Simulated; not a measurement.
**Bi3H2: one candidate structure**

Where does Bi3H2 go from the start given, A-type sesquioxide type (P-3m1, No. 164)?

Computed with an electronic-structure code (DFT PBE, scalar-relativistic, plane waves, PAW, unless a step's input says otherwise).

## 1. The system as given

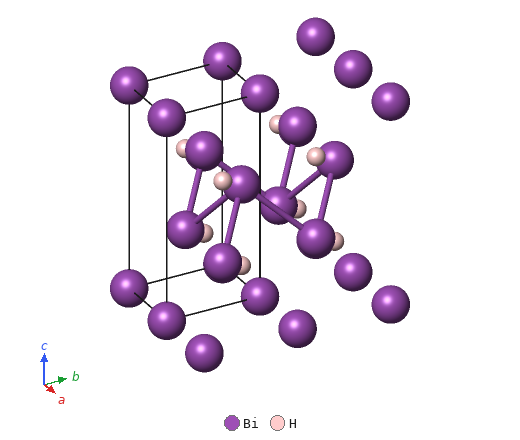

Start, viewed slightly off an axis; bismuth purple, hydrogen pink. 2×2×1 cells are drawn. Atoms on the faces are drawn again on the opposite ones.

Coordinates:

```
CELL_PARAMETERS angstrom
4.23177 0.00000 0.00000
-2.11589 3.66482 0.00000
0.00000 0.00000 6.58395
ATOMIC_POSITIONS crystal
Bi 0.00000 0.00000 0.00000
Bi 0.33333 0.66667 0.64500
Bi 0.66667 0.33333 0.35500
H 0.33333 0.66667 0.24500
H 0.66667 0.33333 0.75500
```

## 2. A first look at the start

Contents of input.yaml:

```yaml
crystal:
  lattice:
    - [4.2317708607, 0.0, 0.0]
    - [-2.1158854304, 3.6648210684, 0.0]
    - [0.0, 0.0, 6.5839480651]
  atoms:
    - { symbol: Bi, position: [0.0, 0.0, 0.0] }
    - { symbol: Bi, position: [0.3333333333, 0.6666666667, 0.645] }
    - { symbol: Bi, position: [0.6666666667, 0.3333333333, 0.355] }
    - { symbol: H, position: [0.3333333333, 0.6666666667, 0.245] }
    - { symbol: H, position: [0.6666666667, 0.3333333333, 0.755] }
basis:
  ecutwfc: 420
kpoints:
  mp_grid: { grid: [6, 6, 4] }
hamiltonian:
  xc: pbe
scf:
  occupations: { method: gaussian, width: 0.1 }
  lower_state_search: "off"
output:
  forces: true
  stress: true
  eigenvalues: true
```

Command:

```sh
> dft run input.yaml --threads 1 --pin off --max-ram 2560MiB --backend cpu --events-out ev --progress --plain --runs-dir out
```

The program printed (excerpt; [...] marks lines left out):

```text
Warning: RAYON_NUM_THREADS=1 ignored (pool sized by the plan → 1); use --threads N
[...]
Pseudopotentials: kind: paw
Pseudopotential: Bi, paw, valence charge 15, recommended cutoff 420 eV (normal), Bi.paw
Pseudopotential: H, paw, valence charge 1, recommended cutoff 420 eV (normal), H.paw
Functional definition: PBE
[...]
Crystal: 5 atoms, lattice volume = 102.108 Å³
Basis set: ecut = 420 eV, 1973 PW (Γ), exchange–correlation on 60×60×90 points (8 copies of the dense FFT grid, shifted against one another)
Bands: 29, of which v1, the nominal top of the filled ones, is band 24 counted from 1 (23 counted from 0)
Symmetry: 12 space group operations
Space group: P-3m1 (ITA 164), of the structure as read, at distance tolerance 4.7e-5 Å
[...]
SCF converged after 7 iterations
Free energy (F): -37218.126996 eV
[...]
E sigma→0 (E₀):  -37218.118701 eV
Entropy (-TS):   -0.016590 eV (-3.318 meV/atom)
Fermi energy:    10.881511 eV
[...]
--- Forces (eV/Å), atoms counted from 1 ---
  atom   1  Bi     0.00000000    -0.00000000     0.00000000
  atom   2  Bi     0.00000000     0.00000000     1.47434152
  atom   3  Bi    -0.00000000    -0.00000000    -1.47434152
  atom   4  H     -0.00000000     0.00000000     0.06212516
  atom   5  H      0.00000000    -0.00000000    -0.06212516
[...]
--- Stress (GPa, compression-positive) ---
        3.335484       0.000000       0.000000
        0.000000       3.335484       0.000000
        0.000000       0.000000       1.665998
  P = ⅓ Tr σ = 2.7790 GPa (27.790 kbar)
--- Band table (eV; the first three rows and the last of 24) ---
[...]
```

Run time: 6.5 s. Hardware: 1 thread of Arm Neoverse N1, shared host; peak memory 0.35 GiB.

The probe gives pressure 2.8 GPa, largest force 1.47 eV/Å, gap on this mesh none (metal). Stress or forces are large, so a loose relaxation on a coarse mesh comes first.

## 3. A loose first relaxation

Changes to input.yaml since step 2:

```diff
@@ -24 +24,6 @@
   eigenvalues: true
+relax:
+  adjacent_minimum: "off"
+  f_tol: 0.04
+  max_steps: 70
+  cell: { stress_tol: 0.4 }
```

Command:

```sh
> dft run input.yaml --threads 1 --pin off --max-ram 2560MiB --backend cpu --events-out ev --progress --plain --runs-dir out
```

The program printed:

```text
Warning: RAYON_NUM_THREADS=1 ignored (pool sized by the plan → 1); use --threads N
Engine: dft, aarch64-unknown-linux-gnu
Pseudopotentials: kind: paw
Pseudopotential: Bi, paw, valence charge 15, recommended cutoff 420 eV (normal), Bi.paw
Pseudopotential: H, paw, valence charge 1, recommended cutoff 420 eV (normal), H.paw
Functional definition: PBE
  parameter kappa = 0.804
  parameter beta = 0.06672455060314922
  exchange = pbe_x(kappa = kappa, mu = beta*pi^2/3)
  correlation = pbe_c(beta = beta)
Crystal: 5 atoms, lattice volume = 102.108 Å³
Basis set: ecut = 420 eV, 1973 PW (Γ), exchange–correlation on 60×60×90 points (8 copies of the dense FFT grid, shifted against one another)
Bands: 29, of which v1, the nominal top of the filled ones, is band 24 counted from 1 (23 counted from 0)
Symmetry: 12 space group operations
Space group: P-3m1 (ITA 164), of the structure as read, at distance tolerance 4.7e-5 Å
k-points: 24 of 144
Non-local potential: Bi, projectors of the file, l = 0: 2, l = 1: 2, l = 2: 2, l = 3: 2
Non-local potential: H, projectors of the file, l = 0: 2, l = 1: 1
PAW form: soft (Blöchl's): semilocal exchange-correlation on the pseudo side does not see the compensation charge
PAW one-centre angular grid: Bi, 590 points (default); XC on 64 Gauss nodes
PAW one-centre angular grid: H, 110 points (default); XC on 64 Gauss nodes
Initial density: superposition of atomic densities (neutral atoms: chi_scale 0, normalization atom), corrected by the library's trained network
Initial wavefunctions: pseudopotential atomic-orbital guess
Functional: x = pbe(κ = 0.804, μ = 0.2195149727645171), c = pbe(β = 0.06672455060314922)
SCF iter   1: F=—  HF=-37218.130467 eV  |F-HF|=—  |Δ(HF+E_count)|=         —  Δρ=2.31e-3  dr2=2.09e-2  ethr=1.77e-3  ⟨swp⟩=6.5  Hψ=3189  notcnv=0
preconditioner: auto → Resta (q_TF=auto, 2.397 Å⁻¹)  ε∞=2.7  [insulator: Δε(μ)=0.102 eV  Ē_g=19.129 eV  σ=0.100 eV  W_gap=0.53  n_scr=22 (ndim 8)  ℏωp=25.2 eV  f_vac=0.000  D(μ)=2.99/eV (n_scr^D=22)  ε∞_Penn≈2.7]
SCF iter   2: F=—  HF=-37218.126946 eV  |F-HF|=—  |Δ(HF+E_count)|=   3.52e-3  Δρ=1.02e-3  dr2=2.00e-3  ethr=4.44e-5  ⟨swp⟩=1.8  Hψ=923  notcnv=0
preconditioner: auto → Kerker (q_TF=auto, 2.397 Å⁻¹)  [metal: Δε(μ)=0.093 eV  Ē_g=19.129 eV  σ=0.100 eV  W_gap=0.49  n_scr=22 (ndim 8)  ℏωp=25.2 eV  f_vac=0.000  D(μ)=3.38/eV (n_scr^D=22)]
SCF iter   3: F=—  HF=-37218.126882 eV  |F-HF|=—  |Δ(HF+E_count)|=   6.43e-5  Δρ=6.87e-4  dr2=5.49e-4  ethr=4.26e-6  ⟨swp⟩=2.0  Hψ=761  notcnv=0
SCF iter   4: F=—  HF=-37218.126996 eV  |F-HF|=—  |Δ(HF+E_count)|=   1.14e-4  Δρ=1.37e-4  dr2=3.58e-5  ethr=1.17e-6  ⟨swp⟩=3.0  Hψ=1290  notcnv=0
SCF iter   5: F=—  HF=-37218.126996 eV  |F-HF|=—  |Δ(HF+E_count)|=   1.92e-7  Δρ=3.90e-5  dr2=2.29e-6  ethr=7.61e-8  ⟨swp⟩=2.1  Hψ=859  notcnv=0
SCF iter   6: F=—  HF=-37218.126996 eV  |F-HF|=—  |Δ(HF+E_count)|=   3.59e-7  Δρ=1.61e-5  dr2=4.06e-7  ethr=4.87e-9  ⟨swp⟩=2.8  Hψ=1257  notcnv=0
SCF iter   7: F=-37218.126996 eV  HF=-37218.126996 eV  |F-HF|=4.69e-9  |Δ(HF+E_count)|=   9.46e-8  Δρ=4.47e-6  dr2=3.54e-8  ethr=2.13e-10  ⟨swp⟩=8.1  Hψ=2879  notcnv=0
SCF 1 converged in 7 iterations: F = -37218.126996 eV  dr2 = 3.54e-8
relax step   1: F+E_penalty+E_count = -37218.12699597 eV  Δ(F+E_penalty+E_count) = +0.000e0 eV  max|allowed force component| = 1.474e0 eV/Å  Δτ_max = 0.0000 Å  P = +2.779 GPa  Ω = 102.108 Å³  (7 SCF iters, dr2 threshold 1.00e-7 eV, accepted)
Crystal: 5 atoms, lattice volume = 105.665 Å³
Basis set: ecut = 420 eV, 2009 PW (Γ), exchange–correlation on 60×60×90 points (8 copies of the dense FFT grid, shifted against one another)
Initial density: handed on by an earlier stage of this run
Initial wavefunctions: those handed on with the density
iter 1 solved again at ethr=9.40e-5 eV; its pass at ethr=3.10e-3 eV (dr2=4.42e-2 eV) is discarded
SCF iter   1: F=—  HF=-37218.530931 eV  |F-HF|=—  |Δ(HF+E_count)|=         —  Δρ=4.42e-3  dr2=4.45e-2  ethr=9.40e-5  ⟨swp⟩=1.8  Hψ=3908  notcnv=0
preconditioner: auto → Kerker (q_TF=auto, 2.384 Å⁻¹)  [metal: Δε(μ)=0.065 eV  Ē_g=19.051 eV  σ=0.100 eV  W_gap=0.35  n_scr=22 (ndim 8)  ℏωp=24.8 eV  f_vac=0.000  D(μ)=2.50/eV (n_scr^D=22)]
SCF iter   2: F=—  HF=-37218.526923 eV  |F-HF|=—  |Δ(HF+E_count)|=   4.01e-3  Δρ=2.65e-3  dr2=1.56e-2  ethr=9.40e-5  ⟨swp⟩=1.0  Hψ=696  notcnv=0
SCF iter   3: F=—  HF=-37218.525512 eV  |F-HF|=—  |Δ(HF+E_count)|=   1.41e-3  Δρ=3.83e-4  dr2=2.59e-4  ethr=3.32e-5  ⟨swp⟩=1.8  Hψ=752  notcnv=0
SCF iter   4: F=—  HF=-37218.525558 eV  |F-HF|=—  |Δ(HF+E_count)|=   4.65e-5  Δρ=1.00e-4  dr2=2.16e-5  ethr=5.51e-7  ⟨swp⟩=2.0  Hψ=863  notcnv=0
SCF iter   5: F=—  HF=-37218.525558 eV  |F-HF|=—  |Δ(HF+E_count)|=   1.08e-7  Δρ=3.47e-5  dr2=4.15e-6  ethr=4.59e-8  ⟨swp⟩=2.3  Hψ=1024  notcnv=0
SCF iter   6: F=-37218.525558 eV  HF=-37218.525558 eV  |F-HF|=2.92e-8  |Δ(HF+E_count)|=   1.61e-7  Δρ=1.25e-5  dr2=3.25e-7  ethr=1.06e-9  ⟨swp⟩=5.0  Hψ=3338  notcnv=0
SCF 2 converged in 6 iterations: F = -37218.525558 eV  dr2 = 3.25e-7
relax step   2: F+E_penalty+E_count = -37218.52555793 eV  Δ(F+E_penalty+E_count) = -3.986e-1 eV  max|allowed force component| = 4.343e-1 eV/Å  Δτ_max = 0.1950 Å  P = +0.102 GPa  Ω = 105.665 Å³  energy of the carried Pulay correction = -1.384e-3 eV  (6 SCF iters, dr2 threshold 5.00e-7 eV, accepted)
Crystal: 5 atoms, lattice volume = 106.834 Å³
Basis set: ecut = 420 eV, 2057 PW (Γ), exchange–correlation on 60×60×90 points (8 copies of the dense FFT grid, shifted against one another)
iter 1 solved again at ethr=2.46e-5 eV; its pass at ethr=3.10e-3 eV (dr2=1.15e-2 eV) is discarded
SCF iter   1: F=—  HF=-37218.606895 eV  |F-HF|=—  |Δ(HF+E_count)|=         —  Δρ=2.65e-3  dr2=1.26e-2  ethr=2.46e-5  ⟨swp⟩=2.0  Hψ=3729  notcnv=0
preconditioner: auto → Kerker (q_TF=auto, 2.379 Å⁻¹)  [metal: Δε(μ)=0.057 eV  Ē_g=19.055 eV  σ=0.100 eV  W_gap=0.31  n_scr=22 (ndim 8)  ℏωp=24.6 eV  f_vac=0.001  D(μ)=2.36/eV (n_scr^D=22)]
SCF iter   2: F=—  HF=-37218.605463 eV  |F-HF|=—  |Δ(HF+E_count)|=   1.43e-3  Δρ=1.60e-3  dr2=4.60e-3  ethr=2.46e-5  ⟨swp⟩=1.0  Hψ=696  notcnv=0
SCF iter   3: F=—  HF=-37218.604803 eV  |F-HF|=—  |Δ(HF+E_count)|=   6.60e-4  Δρ=2.51e-4  dr2=1.17e-4  ethr=9.80e-6  ⟨swp⟩=1.6  Hψ=734  notcnv=0
SCF iter   4: F=—  HF=-37218.604814 eV  |F-HF|=—  |Δ(HF+E_count)|=   1.04e-5  Δρ=8.94e-5  dr2=1.89e-5  ethr=2.48e-7  ⟨swp⟩=2.1  Hψ=877  notcnv=0
SCF iter   5: F=—  HF=-37218.604817 eV  |F-HF|=—  |Δ(HF+E_count)|=   3.27e-6  Δρ=3.39e-5  dr2=3.72e-6  ethr=4.03e-8  ⟨swp⟩=2.1  Hψ=871  notcnv=0
SCF iter   6: F=-37218.604818 eV  HF=-37218.604818 eV  |F-HF|=4.25e-8  |Δ(HF+E_count)|=   9.70e-7  Δρ=1.13e-5  dr2=2.78e-7  ethr=1.06e-9  ⟨swp⟩=4.7  Hψ=3121  notcnv=0
SCF 3 converged in 6 iterations: F = -37218.604818 eV  dr2 = 2.78e-7
relax step   3: F+E_penalty+E_count = -37218.60481783 eV  Δ(F+E_penalty+E_count) = -7.926e-2 eV  max|allowed force component| = 2.914e-1 eV/Å  Δτ_max = 0.0886 Å  P = +0.189 GPa  Ω = 106.834 Å³  energy of the carried Pulay correction = -1.829e-3 eV  (6 SCF iters, dr2 threshold 5.00e-7 eV, accepted)
[... from here on, the SCF cycles and remarks between the steps are left out ...]
relax step   4: F+E_penalty+E_count = -37218.71864801 eV  Δ(F+E_penalty+E_count) = -1.138e-1 eV  max|allowed force component| = 2.259e-1 eV/Å  Δτ_max = 0.1184 Å  P = +0.006 GPa  Ω = 108.796 Å³  energy of the carried Pulay correction = -2.564e-3 eV  (6 SCF iters, dr2 threshold 5.00e-7 eV, accepted)
relax step   5: F+E_penalty+E_count = -37218.81008035 eV  Δ(F+E_penalty+E_count) = -9.143e-2 eV  max|allowed force component| = 3.925e-1 eV/Å  Δτ_max = 0.1728 Å  P = +0.743 GPa  Ω = 111.323 Å³  energy of the carried Pulay correction = -3.492e-3 eV  (6 SCF iters, dr2 threshold 5.00e-7 eV, accepted)
relax step   6: F+E_penalty+E_count = -37218.87802552 eV  Δ(F+E_penalty+E_count) = -6.795e-2 eV  max|allowed force component| = 3.869e-1 eV/Å  Δτ_max = 0.1462 Å  P = +0.154 GPa  Ω = 113.496 Å³  energy of the carried Pulay correction = -4.272e-3 eV  (6 SCF iters, dr2 threshold 5.00e-7 eV, accepted)
relax step   7: F+E_penalty+E_count = -37218.94369511 eV  Δ(F+E_penalty+E_count) = -6.567e-2 eV  max|allowed force component| = 1.768e-1 eV/Å  Δτ_max = 0.0738 Å  P = -0.428 GPa  Ω = 112.455 Å³  energy of the carried Pulay correction = -3.900e-3 eV  (6 SCF iters, dr2 threshold 5.00e-7 eV, accepted)
relax step   8: F+E_penalty+E_count = -37218.93800597 eV  Δ(F+E_penalty+E_count) = +5.689e-3 eV  max|allowed force component| = 2.482e-1 eV/Å  Δτ_max = 0.1165 Å  P = +0.070 GPa  Ω = 108.249 Å³  energy of the carried Pulay correction = -2.361e-3 eV  (7 SCF iters, dr2 threshold 5.00e-7 eV, rejected (line search))
relax step   9: F+E_penalty+E_count = -37218.96979282 eV  Δ(F+E_penalty+E_count) = -2.610e-2 eV  max|allowed force component| = 2.619e-2 eV/Å  Δτ_max = 0.0529 Å  P = -0.104 GPa  Ω = 110.165 Å³  energy of the carried Pulay correction = -3.070e-3 eV  (9 SCF iters, accepted)
relax step  10: F+E_penalty+E_count = -37218.98389664 eV  Δ(F+E_penalty+E_count) = -1.410e-2 eV  max|allowed force component| = 2.689e-2 eV/Å  Δτ_max = 0.0000 Å  P = +0.095 GPa  Ω = 110.165 Å³  stress off target by 6.50e-1 GPa  SCF on the basis re-selected at this cell (its energy is not comparable with the rows above)  (6 SCF iters)
relax step  11: F+E_penalty+E_count = -37218.99194071 eV  Δ(F+E_penalty+E_count) = -8.044e-3 eV  max|allowed force component| = 4.265e-2 eV/Å  Δτ_max = 0.0296 Å  P = -0.146 GPa  Ω = 110.729 Å³  energy of the carried Pulay correction = -2.449e-4 eV  (6 SCF iters, dr2 threshold 5.00e-7 eV, accepted)
relax step  12: F+E_penalty+E_count = -37218.99515972 eV  Δ(F+E_penalty+E_count) = -3.219e-3 eV  max|allowed force component| = 9.985e-2 eV/Å  Δτ_max = 0.1191 Å  P = -0.067 GPa  Ω = 111.333 Å³  energy of the carried Pulay correction = -5.575e-4 eV  (7 SCF iters, dr2 threshold 1.14e-7 eV, accepted)
relax step  13: F+E_penalty+E_count = -37219.00161448 eV  Δ(F+E_penalty+E_count) = -6.455e-3 eV  max|allowed force component| = 2.387e-2 eV/Å  Δτ_max = 0.0407 Å  P = +0.099 GPa  Ω = 111.034 Å³  energy of the carried Pulay correction = -4.000e-4 eV  (6 SCF iters, dr2 threshold 5.00e-7 eV, accepted)
iter 1 solved again at ethr=7.66e-8 eV; its pass at ethr=3.10e-3 eV (dr2=3.60e-5 eV) is discarded
SCF iter   1: F=—  HF=-37219.001691 eV  |F-HF|=—  |Δ(HF+E_count)|=         —  Δρ=1.85e-4  dr2=1.21e-6  ethr=7.66e-8  ⟨swp⟩=3.2  Hψ=5300  notcnv=0
preconditioner: auto → Kerker (q_TF=auto, 2.364 Å⁻¹)  [metal: Δε(μ)=0.038 eV  Ē_g=19.061 eV  σ=0.100 eV  W_gap=0.21  n_scr=22 (ndim 8)  ℏωp=24.2 eV  f_vac=0.007  D(μ)=1.34/eV (n_scr^D=2)]
SCF iter   2: F=—  HF=-37219.001983 eV  |F-HF|=—  |Δ(HF+E_count)|=   2.92e-4  Δρ=9.38e-5  dr2=3.41e-7  ethr=2.56e-9  ⟨swp⟩=2.0  Hψ=841  notcnv=0
SCF iter   3: F=—  HF=-37219.002094 eV  |F-HF|=—  |Δ(HF+E_count)|=   1.12e-4  Δρ=2.24e-6  dr2=1.62e-8  ethr=7.26e-10  ⟨swp⟩=2.0  Hψ=876  notcnv=0
SCF iter   4: F=—  HF=-37219.002095 eV  |F-HF|=—  |Δ(HF+E_count)|=   1.25e-8  Δρ=1.25e-6  dr2=6.10e-9  ethr=6.81e-12  ⟨swp⟩=6.2  Hψ=3037  notcnv=0
SCF iter   5: F=-37219.002095 eV  HF=-37219.002095 eV  |F-HF|=2.18e-11  |Δ(HF+E_count)|=   6.74e-9  Δρ=3.86e-7  dr2=3.27e-10  ethr=6.81e-12  ⟨swp⟩=4.8  Hψ=2153  notcnv=0
SCF 14 converged in 5 iterations: F = -37219.002095 eV  dr2 = 3.27e-10
relax step  14: F+E_penalty+E_count = -37219.00209451 eV  Δ(F+E_penalty+E_count) = -4.800e-4 eV  max|allowed force component| = 2.388e-2 eV/Å  Δτ_max = 0.0000 Å  P = +0.099 GPa  Ω = 111.034 Å³  stress off target by 2.15e-1 GPa  SCF on the basis re-selected at this cell (its energy is not comparable with the rows above)  (5 SCF iters)
basis re-selected at this cell: Δ(F+E_penalty+E_count) = -4.800e-4 eV, ΔP = -0.001 GPa vs the last step (what re-selecting the basis moved, of the pressure what is left beyond the Pulay correction that the steps carried, after the strain that the cell walked since its last selection, with what the two solves' SCF thresholds leave and, on support functions, any second-order correction that the steps lacked; it is no measure of the basis error at this ecutwfc). This SCF's stress stands 2.15e-1 GPa from its target on what of the cell is left free (relax.cell.stress_tol is 4.00e-1 GPa) and its largest allowed force component is 2.39e-2 eV/Å (relax.f_tol is 4.00e-2 eV/Å): within both
SCF converged after 5 iterations
Free energy (F): -37219.002095 eV
Harris-Foulkes:  -37219.002095 eV  (|F-HF|=2.18e-11)
Internal energy: -37218.995372 eV  (E = F + TS)
E sigma→0 (E₀):  -37218.998733 eV
Entropy (-TS):   -0.006723 eV (-1.345 meV/atom)
Fermi energy:    9.605837 eV
--- Per-component energies (eV) ---
  E_band       = -333.136132
  E_kinetic    = 930.262432
  E_local      = -4695.881807  (includes V_loc(G=0)·N_el)
  E_nonlocal   = 1682.648874
  E_hartree    = 1531.607786
  E_xc         = -470.729691
  E_vxc        = -454.477138  (∫ρ·V_xc dr)
  E_paw        = -31989.894986  (= ΣΔE_a)
  E_vpaw       = -858.900018  (= ΣTr[D̂ρ^β])
  E_aug_tail   = -0.003237  (compensation charges beyond the density's cutoff)
  E_ewald      = -4207.004743
  E_smearing   = -0.006723  (= −TS)
  E_closure    = -0.000000  (closes the sum)
  Σ components = -37219.002095   (vs F -37219.002095, Δ=0.00e0)
--- Forces (eV/Å), atoms counted from 1 ---
  atom   1  Bi    -0.00000000    -0.00000000     0.00000000
  atom   2  Bi    -0.00000000    -0.00000000     0.02387782
  atom   3  Bi     0.00000000     0.00000000    -0.02387782
  atom   4  H     -0.00000000     0.00000000     0.01629054
  atom   5  H      0.00000000    -0.00000000    -0.01629054
  max |Σ_I F_I| component: 3.64e-17 eV/Å
--- Stress (GPa, compression-positive) ---
        0.040472      -0.000000      -0.000000
       -0.000000       0.040472      -0.000000
       -0.000000      -0.000000       0.214783
  P = ⅓ Tr σ = 0.0986 GPa (0.986 kbar)
--- Band table (eV; the first three rows and the last of 24) ---
  k-point 0: bands = ["-13.4873", "-13.4873", "-13.4241", "-13.4241", "-13.4202", "-13.4202", "-13.4142", "-13.3944", "-13.3790", "-13.3790", "-13.2510", "-13.2464", "-13.2464", "-13.1853", "-13.1853", "-3.6659", "-2.0534", "-0.4676", "7.7751", "8.0590", "8.6577", "9.4750", "10.2227", "10.2227", "10.7860", "10.7860", "12.3548", "12.3548", "13.4356"]
  k-point 1: bands = ["-13.4822", "-13.4822", "-13.4262", "-13.4262", "-13.4196", "-13.4196", "-13.4144", "-13.3943", "-13.3851", "-13.3851", "-13.2508", "-13.2465", "-13.2465", "-13.1827", "-13.1827", "-3.5700", "-2.3779", "-0.0961", "6.3904", "8.6836", "9.2441", "9.9184", "10.1378", "10.1378", "10.9870", "10.9870", "12.1809", "12.1809", "12.9052"]
  k-point 2: bands = ["-13.4762", "-13.4762", "-13.4250", "-13.4250", "-13.4236", "-13.4236", "-13.4146", "-13.3942", "-13.3906", "-13.3906", "-13.2506", "-13.2467", "-13.2467", "-13.1801", "-13.1801", "-3.4294", "-2.6858", "0.2318", "5.7411", "8.7191", "9.2643", "10.0771", "10.0771", "11.1748", "11.2189", "11.2189", "11.9547", "11.9547", "12.0314"]
  k-point 23: bands = ["-13.4510", "-13.4510", "-13.4277", "-13.4124", "-13.4124", "-13.4118", "-13.4016", "-13.3882", "-13.3835", "-13.3835", "-13.2403", "-13.2403", "-13.2251", "-13.2117", "-13.2117", "-0.8779", "-0.8576", "-0.8576", "3.9067", "3.9067", "5.6888", "7.6048", "7.6048", "8.7257", "10.4382", "10.4382", "11.0748", "14.7475", "14.7475"]
--- Relaxed structure (12 steps of the walk, 11 accepted, 2 SCFs on fresh bases) ---
  F+E_penalty+E_count = -37219.00209451 eV   max|allowed force component| = 2.388e-2 eV/Å   (the final SCF, on the basis selected at the relaxed cell)
  cell:  # Å, volume = 111.0344 Å³
    - [4.0472537980343475, 2.7608878609960273e-11, -3.37118249367408e-33]
    - [-2.0236268990410835, 3.5050246046469944, 7.021283421292498e-33]
    - [-5.245012357028087e-33, 9.585712238706501e-33, 7.827193340055382]
  atoms:
    - { symbol: Bi, position: [-3.1398971032390055e-34, -5.605526806356009e-35, 4.2156431583588667e-19] }
    - { symbol: Bi, position: [0.33333333333333337, 0.6666666666666667, 0.7058446508275816] }
    - { symbol: Bi, position: [0.6666666666666666, 0.33333333333333337, 0.2941553491724185] }
    - { symbol: H, position: [0.33333333333333337, 0.6666666666666667, 0.30396541179226416] }
    - { symbol: H, position: [0.6666666666666666, 0.33333333333333337, 0.6960345882077357] }
```

Wall time 1.8 min (1 thread of Arm Neoverse N1, shared host); peak memory 0.38 GiB.

Step by step:

```
step  energy from step 1 (eV/cell)  largest force component (eV/Å)  pressure (GPa)  volume (Å³)
   1                        0.0000                          1.4743            2.78       102.11
   2                       -0.3986                          0.4343            0.10       105.66
   3                       -0.4778                          0.2914            0.19       106.83
   4                       -0.5917                          0.2259            0.01       108.80
   5                       -0.6831                          0.3925            0.74       111.32
   6                       -0.7510                          0.3869            0.15       113.50
   7                       -0.8167                          0.1768           -0.43       112.45
   8                       -0.8110                          0.2482            0.07       108.25
   9                       -0.8428                          0.0262           -0.10       110.17
  10                       -0.8569                          0.0269            0.09       110.17
  11                       -0.8649                          0.0427           -0.15       110.73
  12                       -0.8682                          0.0998           -0.07       111.33
  13                       -0.8746                          0.0239            0.10       111.03
  14                       -0.8751                          0.0239            0.10       111.03
```

Step 1 is the start. Steps 10, 14 each repeat the geometry before them on a plane-wave basis chosen anew, so the energy can jump there without any move. Step 8 was tried and not accepted.

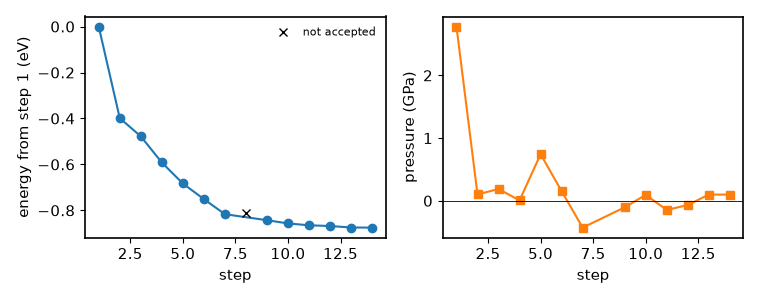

Energy and pressure along the relaxation.

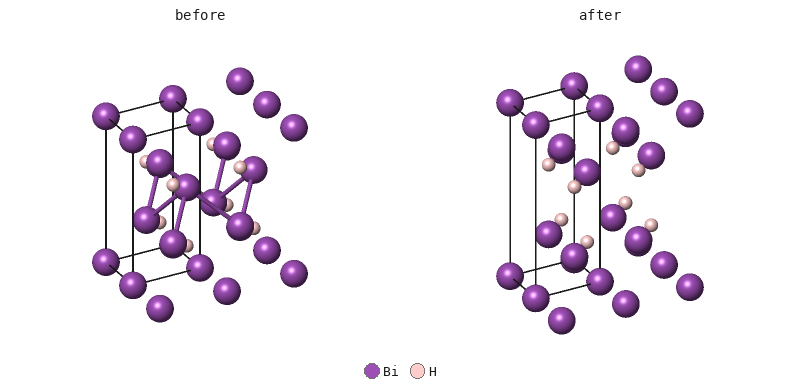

Before and after, at one scale.

|  | before | after | change |
| --- | --- | --- | --- |
| a (Å) | 4.232 | 4.047 | -4.4 % |
| b (Å) | 4.232 | 4.047 | -4.4 % |
| c (Å) | 6.584 | 7.827 | +18.9 % |
| volume (Å³/atom) | 20.42 | 22.21 | +8.7 % |
| shortest distance (Å) | 2.548 | 2.338 | -8.3 % |
| space group (0.01 Å) | P-3m1 | P-3m1 | same |

The end holds layers, chains or molecules that no bond joins, and this functional has no dispersion term, so the space between them comes out too large.

Forces and stress were held to the start's 12 operations: a distortion of lower symmetry was not tested.

(Part 1 of 2 ends here.)
